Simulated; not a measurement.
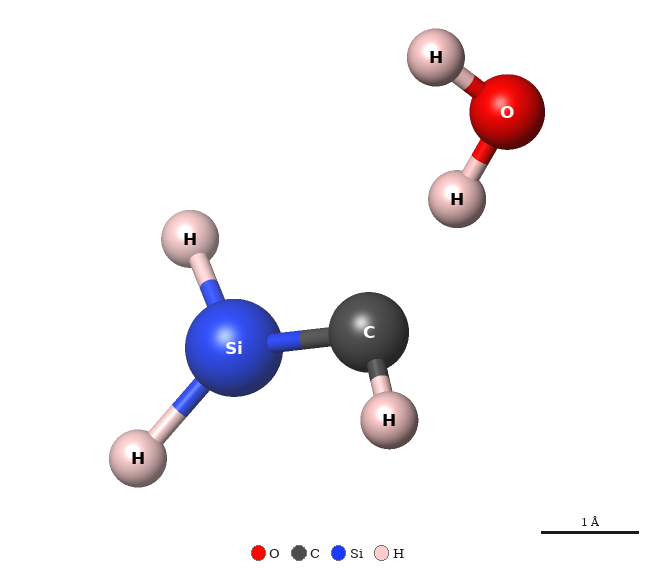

Starting geometry of the run.

The calculation was set up as follows.

```yaml
crystal:
  periodic: [false, false, false]
  atoms:
    - {symbol: O, position_ang: [-2.110339, -0.136793, -2.231072]}
    - {symbol: C, position_ang: [0.031270, 0.427163, -0.599440]}
    - {symbol: Si, position_ang: [0.521751, -0.411058, 0.831399]}
    - {symbol: H, position_ang: [-2.801240, -0.162080, -1.547590]}
    - {symbol: H, position_ang: [0.571252, 1.391851, -0.754202]}
    - {symbol: H, position_ang: [1.559216, -0.103011, 1.924552]}
    - {symbol: H, position_ang: [-1.241883, 0.053332, -1.632900]}
    - {symbol: H, position_ang: [-0.094225, -1.741580, 1.217625]}
basis:
  gaussian: {orbitals: def2-TZVPD}
total_charge: -1
hamiltonian: {xc: pbe0, dispersion: d4}
relax: {f_tol: 0.005, max_steps: 200}
```

It was started with:

```sh
dft run in.yaml --threads 2 --pin off --events-out ev --progress --plain --max-ram 4352MiB
```

Output (its end):

```
mean field -11035.86761816 eV, -405.5606545876 hartree, gradient 1.1e-5 eV, S^2 0.000000; 1 other end points of the search recorded, 0 dependent functions left out
the calculation of the forces begins
reference -11035.86765849 eV, -405.5606560696 hartree; 17, 17 occupied and 148, 148 virtual orbitals, 909 factors
Total energy: -11035.98226556 eV, -405.5648678020 hartree
Atom 0 at    -2.118308    -0.157663    -2.232356 Å, force     0.001999     0.000695     0.000292 eV/Å
Atom 1 at     0.053640     0.457741    -0.559475 Å, force     0.000355    -0.000431     0.001966 eV/Å
Atom 2 at     0.529904    -0.402595     0.836192 Å, force    -0.001798     0.001480    -0.003332 eV/Å
Atom 3 at    -2.806784    -0.187373    -1.564375 Å, force    -0.000658    -0.000207     0.000723 eV/Å
Atom 4 at     0.601359     1.397224    -0.721971 Å, force     0.000521     0.000831    -0.000886 eV/Å
Atom 5 at     1.575051    -0.133695     1.902287 Å, force     0.001134     0.000578     0.000911 eV/Å
Atom 6 at    -1.285094     0.045737    -1.663409 Å, force    -0.000874    -0.000658    -0.000613 eV/Å
Atom 7 at    -0.113965    -1.701552     1.211479 Å, force    -0.000679    -0.002288     0.000941 eV/Å
Dipole moment:     0.018002    -0.075770     0.507466 e Å
```

The PBE0-D4/def2-TZVPD run behind this (8 atoms in its input) needed 90 s (wall time) on 2 threads of Intel Xeon Platinum 8175M. The host was shared, and the program was a development build.
